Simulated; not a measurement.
```yaml
crystal:
  lattice:
    - [3.82738, 0.00000, 0.00000]
    - [0.00000, 3.82738, 0.00000]
    - [0.00000, 0.00000, 5.97090]
  atoms:
    - { symbol: Zn, position: [0.00000, 0.00000, 0.00000] }
    - { symbol: Sb, position: [0.00000, 0.50000, 0.29097] }
    - { symbol: C, position: [0.50000, 0.50000, 0.50000] }
    - { symbol: Sb, position: [0.50000, 0.00000, 0.70903] }
```

Space group P-4m2; started from the II-IV-V2 ordering on zincblende lattice prototype, which need not be the ambient phase; not relaxed (largest force 0.6 eV/Å).

The calculation used DFT, PBEsol, plane waves, PAW.

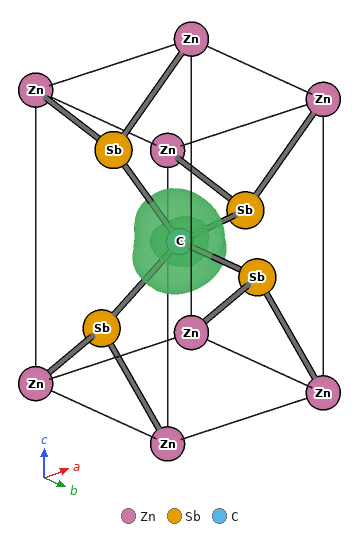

ZnSb2C. Isosurface of the electron localisation function at 0.7 (green), seen at an oblique angle. Core shells and regions of very low density are left out. Sticks mark near contacts.

Core electrons are frozen (PAW), and the valence fields are smoothed inside the atomic spheres.

**What do the ELF domains correspond to?**

The ELF exceeds this value in one region wrapped around C (its valence shell), counted in one cell of 4 atoms. Regions shared between cells count once.

Values along some short contacts:
Sb–C (2.28 Å): the ELF peaks at about 0.85 in the valence shell of C, 0.7 Å from its nucleus, and is about 0.50 at the midpoint. Zn–Sb (2.58 Å): the ELF reaches about 0.60 near the midpoint.

Time and hardware: the PBEsol single point behind this (4 atoms in its input) took 3.1 s (wall time) on 4 threads of Arm Neoverse N1, with a peak memory of 0.38 GiB. Launch command: `dft run input.yaml --threads 4 --pin off --max-ram 3686MiB --backend cpu --events-out ev --progress --plain --runs-dir out`. The host was shared with other jobs. The program was a development build.
